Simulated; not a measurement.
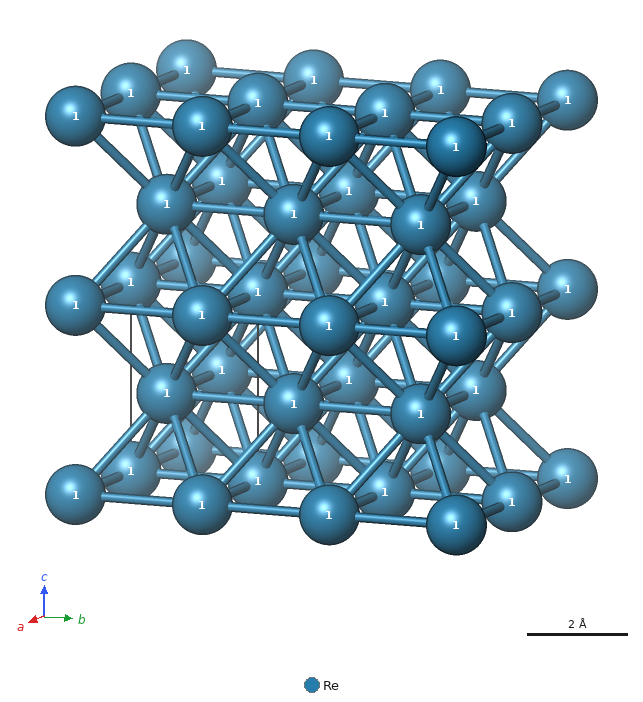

The structure as given in the input (ball-and-stick view of the cell 2 times as large as that of the calculation, set on its symmetry axes, repeated 2 × 3 × 2, seen slightly off an axis; atoms are numbered from 1 in the order of the input). An atom can appear more than once, as a periodic image. Near neighbours in the periodic cell (some may lie outside the picture): Re has 12 Re at 2.76 to 2.78 Å.

Run report: Re, geometry relaxation

Re (1 atom in the cell), computed with DFT PBE, scalar-relativistic, plane waves, PAW, no spin polarisation.

The structure was made by a generator, so it may or may not be a known phase. Figures and captions count atoms from 1; the log counts them from 0 in places.

### Input
```yaml
crystal:
  lattice:
    - [-1.3923841568, 1.3923841568, 1.9331300983]
    - [1.3923841568, -1.3923841568, 1.9331300983]
    - [1.3923841568, 1.3923841568, -1.9331300983]
  atoms:
    - { symbol: Re, position: [0.0, 0.0, 0.0] }
basis:
  ecutwfc: 420
kpoints:
  mp_grid: { grid: [28, 28, 28] }
hamiltonian:
  xc: pbe
scf:
  occupations: { method: gaussian, width: 0.1 }
output:
  forces: true
  stress: true
  eigenvalues: true
relax:
  adjacent_minimum: "off"
  f_tol: 0.01
  max_steps: 80
  cell: { stress_tol: 0.05 }
```

Run as:
```bash
dft run input.yaml --threads 1 --pin off --max-ram 2560MiB --backend cpu --events-out ev --progress --plain --runs-dir out
```

### Log
```
Engine: dft, x86_64-unknown-linux-gnu
Pseudopotentials: kind: paw
Pseudopotential: Re, paw, valence charge 15, recommended cutoff 420 eV (normal), Re.paw
Functional definition: PBE
  parameter kappa = 0.804
  parameter beta = 0.06672455060314922
  exchange = pbe_x(kappa = kappa, mu = beta*pi^2/3)
  correlation = pbe_c(beta = beta)
Crystal: 1 atoms, lattice volume = 14.991 Å³
Basis set: ecut = 420 eV, 283 PW (Γ), exchange–correlation on 40×40×40 points (8 copies of the dense FFT grid, shifted against one another)
Bands: 12, of which v1, the nominal top of the filled ones, is band 8 counted from 1 (7 counted from 0)
Symmetry: 16 space group operations
Space group: I4/mmm (ITA 139), of the structure as read, at distance tolerance 2.5e-5 Å
k-points: 1639 of 21952
Non-local potential: Re, projectors of the file, l = 0: 3, l = 1: 2, l = 2: 2, l = 3: 1
PAW form: soft (Blöchl's): semilocal exchange-correlation on the pseudo side does not see the compensation charge
PAW one-centre angular grid: Re, 590 points (default); XC on 64 Gauss nodes
Initial density: superposition of atomic densities (neutral atoms: chi_scale 0, normalization atom), corrected by the library's trained network
Initial wavefunctions: pseudopotential atomic-orbital guess
Functional: x = pbe(κ = 0.804, μ = 0.2195149727645171), c = pbe(β = 0.06672455060314922)
SCF iter   1: F=—  HF=-10868.012413 eV  |F-HF|=—  |Δ(HF+E_count)|=         —  Δρ=6.28e-3  dr2=1.66e-3  ethr=1.77e-3  ⟨swp⟩=5.0  Hψ=102850  notcnv=0
preconditioner: auto → none  [metal: Δε(μ)=0.003 eV  Ē_g=11.215 eV  σ=0.100 eV  W_gap=0.02  n_scr=0 (ndim 8)  ℏωp=25.4 eV  f_vac=0.000  D(μ)=0.86/eV (n_scr^D=12)]
SCF iter   2: F=—  HF=-10868.012987 eV  |F-HF|=—  |Δ(HF+E_count)|=   5.74e-4  Δρ=3.09e-3  dr2=3.21e-4  ethr=1.11e-5  ⟨swp⟩=1.6  Hψ=35566  notcnv=0
SCF iter   3: F=—  HF=-10868.013252 eV  |F-HF|=—  |Δ(HF+E_count)|=   2.65e-4  Δρ=4.59e-4  dr2=9.44e-6  ethr=2.14e-6  ⟨swp⟩=1.1  Hψ=19588  notcnv=0
SCF iter   4: F=—  HF=-10868.013255 eV  |F-HF|=—  |Δ(HF+E_count)|=   3.42e-6  Δρ=4.18e-5  dr2=8.66e-8  ethr=6.29e-8  ⟨swp⟩=2.6  Hψ=28078  notcnv=0
iter 5 did not close the SCF: its close was put off for the readings that it lacked (scf_convergence_deferred on its scf_iter line)
SCF iter   5: F=-10868.013255 eV  HF=-10868.013255 eV  |F-HF|=9.09e-9  |Δ(HF+E_count)|=   3.22e-9  Δρ=1.25e-5  dr2=1.23e-8  ethr=5.77e-10  ⟨swp⟩=2.1  Hψ=30982  notcnv=0
SCF iter   6: F=-10868.013255 eV  HF=-10868.013255 eV  |F-HF|=3.29e-10  |Δ(HF+E_count)|=   5.26e-9  Δρ=2.80e-6  dr2=5.00e-10  ethr=8.20e-11  ⟨swp⟩=2.1  Hψ=65208  notcnv=0
SCF 1 converged in 6 iterations: F = -10868.013255 eV  dr2 = 5.00e-10
  greatest PAW one-centre occupation: 1.000 electrons in one spin orbital (limit 2), on the Re atom at site 0 (counted from 0), in its partial waves of l = 0
relax step   1: F+E_penalty+E_count = -10868.01325539 eV  Δ(F+E_penalty+E_count) = +0.000e0 eV  max|allowed force component| = 0.000e0 eV/Å  Δτ_max = 0.0000 Å  P = +0.238 GPa  Ω = 14.991 Å³  (6 SCF iters, dr2 threshold 1.00e-7 eV, accepted)
Crystal: 1 atoms, lattice volume = 15.009 Å³
Basis set: ecut = 420 eV, 291 PW (Γ), exchange–correlation on 40×40×40 points (8 copies of the dense FFT grid, shifted against one another)
Initial density: handed on by an earlier stage of this run
Initial wavefunctions: those handed on with the density
iter 1 solved again at ethr=3.46e-6 eV; its pass at ethr=3.10e-3 eV (dr2=5.19e-4 eV) is discarded
SCF iter   1: F=—  HF=-10868.013089 eV  |F-HF|=—  |Δ(HF+E_count)|=         —  Δρ=3.41e-3  dr2=5.60e-4  ethr=3.46e-6  ⟨swp⟩=2.0  Hψ=144054  notcnv=0
preconditioner: auto → none  [metal: Δε(μ)=0.004 eV  Ē_g=11.205 eV  σ=0.100 eV  W_gap=0.02  n_scr=0 (ndim 8)  ℏωp=25.4 eV  f_vac=0.000  D(μ)=0.85/eV (n_scr^D=10)]
SCF iter   2: F=—  HF=-10868.013048 eV  |F-HF|=—  |Δ(HF+E_count)|=   4.05e-5  Δρ=1.61e-3  dr2=1.16e-4  ethr=3.46e-6  ⟨swp⟩=1.0  Hψ=19668  notcnv=0
SCF iter   3: F=—  HF=-10868.013053 eV  |F-HF|=—  |Δ(HF+E_count)|=   5.13e-6  Δρ=1.28e-4  dr2=7.80e-7  ethr=7.71e-7  ⟨swp⟩=1.0  Hψ=19668  notcnv=0
SCF iter   4: F=—  HF=-10868.013053 eV  |F-HF|=—  |Δ(HF+E_count)|=   1.13e-7  Δρ=1.20e-5  dr2=6.48e-9  ethr=6.67e-10  ⟨swp⟩=5.2  Hψ=87716  notcnv=0
SCF iter   5: F=-10868.013053 eV  HF=-10868.013053 eV  |F-HF|=4.84e-10  |Δ(HF+E_count)|=   1.01e-9  Δρ=2.56e-6  dr2=7.18e-10  ethr=4.32e-11  ⟨swp⟩=2.0  Hψ=59263  notcnv=0
SCF 2 converged in 5 iterations: F = -10868.013053 eV  dr2 = 7.18e-10
relax step   2: F+E_penalty+E_count = -10868.01305330 eV  Δ(F+E_penalty+E_count) = +2.021e-4 eV  max|allowed force component| = 0.000e0 eV/Å  Δτ_max = 0.0000 Å  P = -0.197 GPa  Ω = 15.009 Å³  energy of the carried Pulay correction = -1.880e-5 eV  (5 SCF iters, dr2 threshold 1.00e-7 eV, rejected (line search))
Crystal: 1 atoms, lattice volume = 15.004 Å³
iter 1 solved again at ethr=9.68e-7 eV; its pass at ethr=3.10e-3 eV (dr2=1.45e-4 eV) is discarded
SCF iter   1: F=—  HF=-10868.016323 eV  |F-HF|=—  |Δ(HF+E_count)|=         —  Δρ=1.73e-3  dr2=1.48e-4  ethr=9.68e-7  ⟨swp⟩=2.1  Hψ=145695  notcnv=0
preconditioner: auto → none  [metal: Δε(μ)=0.000 eV  Ē_g=11.208 eV  σ=0.100 eV  W_gap=0.00  n_scr=0 (ndim 8)  ℏωp=25.4 eV  f_vac=0.000  D(μ)=0.86/eV (n_scr^D=14)]
SCF iter   2: F=—  HF=-10868.016310 eV  |F-HF|=—  |Δ(HF+E_count)|=   1.27e-5  Δρ=8.12e-4  dr2=2.97e-5  ethr=9.68e-7  ⟨swp⟩=1.0  Hψ=19668  notcnv=0
SCF iter   3: F=—  HF=-10868.016311 eV  |F-HF|=—  |Δ(HF+E_count)|=   9.11e-7  Δρ=6.82e-5  dr2=2.17e-7  ethr=1.98e-7  ⟨swp⟩=1.0  Hψ=19668  notcnv=0
SCF iter   4: F=—  HF=-10868.016311 eV  |F-HF|=—  |Δ(HF+E_count)|=   2.23e-7  Δρ=5.88e-6  dr2=1.59e-9  ethr=1.45e-9  ⟨swp⟩=2.1  Hψ=27771  notcnv=0
SCF iter   5: F=—  HF=-10868.016311 eV  |F-HF|=—  |Δ(HF+E_count)|=  3.13e-10  Δρ=1.42e-6  dr2=2.10e-10  ethr=1.06e-11  ⟨swp⟩=2.3  Hψ=29964  notcnv=0
SCF iter   6: F=-10868.016311 eV  HF=-10868.016311 eV  |F-HF|=1.46e-11  |Δ(HF+E_count)|=  7.28e-11  Δρ=1.79e-7  dr2=1.46e-12  ethr=1.00e-12  ⟨swp⟩=4.0  Hψ=85820  notcnv=0
SCF 3 converged in 6 iterations: F = -10868.016311 eV  dr2 = 1.46e-12
relax step   3: F+E_penalty+E_count = -10868.01631073 eV  Δ(F+E_penalty+E_count) = -3.055e-3 eV  max|allowed force component| = 0.000e0 eV/Å  Δτ_max = 0.0000 Å  P = -0.135 GPa  Ω = 15.004 Å³  energy of the carried Pulay correction = -1.362e-5 eV  (6 SCF iters, accepted)
Crystal: 1 atoms, lattice volume = 14.997 Å³
iter 1 solved again at ethr=4.07e-10 eV; its pass at ethr=3.10e-3 eV (dr2=6.10e-8 eV) is discarded
SCF iter   1: F=—  HF=-10868.016322 eV  |F-HF|=—  |Δ(HF+E_count)|=         —  Δρ=3.53e-5  dr2=6.27e-8  ethr=4.07e-10  ⟨swp⟩=3.1  Hψ=134353  notcnv=0
preconditioner: auto → none  [metal: Δε(μ)=0.002 eV  Ē_g=11.213 eV  σ=0.100 eV  W_gap=0.01  n_scr=0 (ndim 8)  ℏωp=25.4 eV  f_vac=0.000  D(μ)=0.86/eV (n_scr^D=14)]
SCF iter   2: F=-10868.016321 eV  HF=-10868.016321 eV  |F-HF|=3.93e-9  |Δ(HF+E_count)|=   1.32e-7  Δρ=1.70e-5  dr2=1.35e-8  ethr=4.07e-10  ⟨swp⟩=4.9  Hψ=75108  notcnv=0
SCF 4 converged in 2 iterations: F = -10868.016321 eV  dr2 = 1.35e-8
relax step   4: F+E_penalty+E_count = -10868.01632141 eV  Δ(F+E_penalty+E_count) = -1.068e-5 eV  max|allowed force component| = 0.000e0 eV/Å  Δτ_max = 0.0000 Å  P = +0.044 GPa  Ω = 14.997 Å³  energy of the carried Pulay correction = -5.898e-6 eV  (2 SCF iters, dr2 threshold 6.81e-8 eV, accepted)
Initial wavefunctions: pseudopotential atomic-orbital guess (no wavefunctions were taken with the density)
iter 1 solved again at ethr=3.49e-8 eV; its pass at ethr=3.10e-3 eV (dr2=5.23e-6 eV) is discarded
SCF iter   1: F=—  HF=-10868.016336 eV  |F-HF|=—  |Δ(HF+E_count)|=         —  Δρ=6.33e-5  dr2=5.87e-8  ethr=3.49e-8  ⟨swp⟩=3.0  Hψ=155108  notcnv=0
SCF iter   2: F=—  HF=-10868.016337 eV  |F-HF|=—  |Δ(HF+E_count)|=   1.80e-7  Δρ=3.08e-5  dr2=1.28e-8  ethr=3.92e-10  ⟨swp⟩=1.6  Hψ=24256  notcnv=0
SCF iter   3: F=—  HF=-10868.016337 eV  |F-HF|=—  |Δ(HF+E_count)|=   9.21e-8  Δρ=1.85e-6  dr2=7.91e-11  ethr=8.54e-11  ⟨swp⟩=2.7  Hψ=28675  notcnv=0
SCF iter   4: F=-10868.016337 eV  HF=-10868.016337 eV  |F-HF|=0.00e0  |Δ(HF+E_count)|=  3.31e-10  Δρ=3.03e-7  dr2=3.69e-12  ethr=1.00e-12  ⟨swp⟩=5.1  Hψ=71036  notcnv=0
SCF 5 converged in 4 iterations: F = -10868.016337 eV  dr2 = 3.69e-12
relax step   5: F+E_penalty+E_count = -10868.01633672 eV  Δ(F+E_penalty+E_count) = -1.531e-5 eV  max|allowed force component| = 0.000e0 eV/Å  Δτ_max = 0.0000 Å  P = +0.043 GPa  Ω = 14.997 Å³  stress off target by 4.38e-2 GPa  SCF on the basis re-selected at this cell (its energy is not comparable with the rows above)  (4 SCF iters)
```

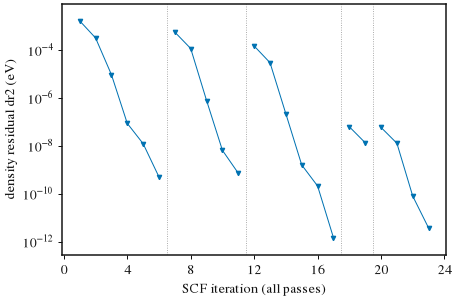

Convergence of the self-consistent field: density residual dr2 against the SCF iteration. The dotted lines part the SCF passes of the relaxation: geometry steps, rejected trials and re-solves on a re-selected basis. The 5 passes take 2 to 6 iterations each, 23 in all.

```
basis re-selected at this cell: Δ(F+E_penalty+E_count) = -1.531e-5 eV, ΔP = -0.000 GPa vs the last step (what re-selecting the basis moved, of the pressure what is left beyond the Pulay correction that the steps carried, after the strain that the cell walked since its last selection, with what the two solves' SCF thresholds leave and, on support functions, any second-order correction that the steps lacked; it is no measure of the basis error at this ecutwfc). This SCF's stress stands 4.38e-2 GPa from its target on what of the cell is left free (relax.cell.stress_tol is 5.00e-2 GPa) and its largest allowed force component is 0.00e0 eV/Å (relax.f_tol is 1.00e-2 eV/Å): within both
SCF converged after 4 iterations
Free energy (F): -10868.016337 eV
Harris-Foulkes:  -10868.016337 eV  (|F-HF|=0.00e0)
Internal energy: -10868.012026 eV  (E = F + TS)
E sigma→0 (E₀):  -10868.014182 eV
Entropy (-TS):   -0.004310 eV (-4.310 meV/atom)
Fermi energy:    23.735249 eV
--- Per-component energies (eV) ---
  E_band       = -78.928395
  E_kinetic    = 540.429119
  E_local      = -773.047157  (includes V_loc(G=0)·N_el)
  E_nonlocal   = 48.417219
  E_hartree    = 276.241583
  E_xc         = -403.803581
  E_vxc        = -303.847727  (∫ρ·V_xc dr)
  E_paw        = -8658.921320  (= ΣΔE_a)
  E_vpaw       = -143.362927  (= ΣTr[D̂ρ^β])
  E_aug_tail   = -0.000067  (compensation charges beyond the density's cutoff)
  E_ewald      = -1897.327822
  E_smearing   = -0.004310  (= −TS)
  E_closure    = 0.000000  (closes the sum)
  Σ components = -10868.016337   (vs F -10868.016337, Δ=0.00e0)
--- Forces (eV/Å), atoms counted from 1 ---
  atom   1  Re    -0.00000000     0.00000000     0.00000000
  max |Σ_I F_I| component: 1.23e-32 eV/Å
--- Stress (GPa, compression-positive) ---
        0.043188       0.000000      -0.000000
        0.000000       0.043188       0.000000
       -0.000000       0.000000       0.043814
  P = ⅓ Tr σ = 0.0434 GPa (0.434 kbar)
--- Band table (eV; the first three rows and the last of 1639) ---
  k-point 0: bands = ["-56.3255", "-17.6364", "-17.6364", "-17.6364", "13.7278", "21.8699", "21.8699", "21.8699", "24.9842", "24.9843", "36.7435", "42.2163"]
  k-point 1: bands = ["-56.3237", "-17.6514", "-17.6418", "-17.6418", "13.8068", "21.7956", "21.9167", "21.9167", "24.8946", "25.0099", "36.8967", "42.0032"]
  k-point 2: bands = ["-56.3184", "-17.6954", "-17.6576", "-17.6576", "14.0407", "21.5834", "22.0567", "22.0567", "24.6361", "25.0862", "37.3455", "41.5700"]
  k-point 1638: bands = ["-56.1822", "-18.7107", "-18.0531", "-18.0531", "17.0553", "17.9122", "26.4257", "27.4279", "28.2014", "28.2014", "35.5882", "35.5882"]
--- Relaxed structure (4 steps of the walk, 3 accepted, 1 SCFs on fresh bases) ---
  F+E_penalty+E_count = -10868.01633672 eV   max|allowed force component| = 0.000e0 eV/Å   (the final SCF, on the basis selected at the relaxed cell)
  cell:  # Å, volume = 14.9970 Å³
    - [-1.3840237453854585, 1.3840237453854585, 1.957300928541961]
    - [1.3840237453854585, -1.3840237453854585, 1.957300928541961]
    - [1.3840237453854585, 1.3840237453854585, -1.957300928541961]
  atoms:
    - { symbol: Re, position: [0.0, 0.0, 0.0] }
```

### Trajectory as extended XYZ (Å, eV, eV/Å), 5 frames, from step=1 to step=5
```
1
Lattice="-1.3924 1.3924 1.9331 1.3924 -1.3924 1.9331 1.3924 1.3924 -1.9331" Properties=species:S:1:pos:R:3:forces:R:3 step=1 energy=-10868.01325 pressure_GPa=0.24
Re    0.0000    0.0000    0.0000    0.0000   0.0000   0.0000
1
Lattice="-1.3758 1.3758 1.9823 1.3758 -1.3758 1.9823 1.3758 1.3758 -1.9823" Properties=species:S:1:pos:R:3:forces:R:3 step=2 energy=-10868.01305 pressure_GPa=-0.20 accepted=F
Re    0.0000    0.0000    0.0000    0.0000   0.0000   0.0000
1
Lattice="-1.3844 1.3844 1.9572 1.3844 -1.3844 1.9572 1.3844 1.3844 -1.9572" Properties=species:S:1:pos:R:3:forces:R:3 step=3 energy=-10868.01631 pressure_GPa=-0.14
Re    0.0000    0.0000    0.0000    0.0000   0.0000   0.0000
1
Lattice="-1.3840 1.3840 1.9573 1.3840 -1.3840 1.9573 1.3840 1.3840 -1.9573" Properties=species:S:1:pos:R:3:forces:R:3 step=4 energy=-10868.01632 pressure_GPa=0.04
Re    0.0000    0.0000    0.0000    0.0000   0.0000   0.0000
1
Lattice="-1.3840 1.3840 1.9573 1.3840 -1.3840 1.9573 1.3840 1.3840 -1.9573" Properties=species:S:1:pos:R:3:forces:R:3 step=5 energy=-10868.01634 pressure_GPa=0.04
Re    0.0000    0.0000    0.0000    0.0000   0.0000   0.0000
```

### Summary

| quantity | value |
| --- | --- |
| outcome | converged |
| space group (tolerance 0.01 Å) | I4/mmm (139) → Fm-3m (225) |
| electrons treated | 15 |
| free energy | −10868.0163 eV |
| Fermi energy | 23.735 eV |
| gap on the k-point mesh | none (metallic) |
| pressure | 0.04 GPa |
| final volume | 15.00 Å³ |
| largest force (length of the vector) at the end | under 0.001 eV/Å |
| final cell | a = 2.768 Å, b = 2.768 Å, c = 2.768 Å, α = 120.00°, β = 120.00°, γ = 90.00° |
| hardware | 1 thread of Intel Xeon @ 2.70GHz, 189 GiB of memory available, shared host |
| wall time | 93 s |
| peak memory | 0.65 GiB |

### Notes

Spin–orbit coupling is left out, which matters for Re.
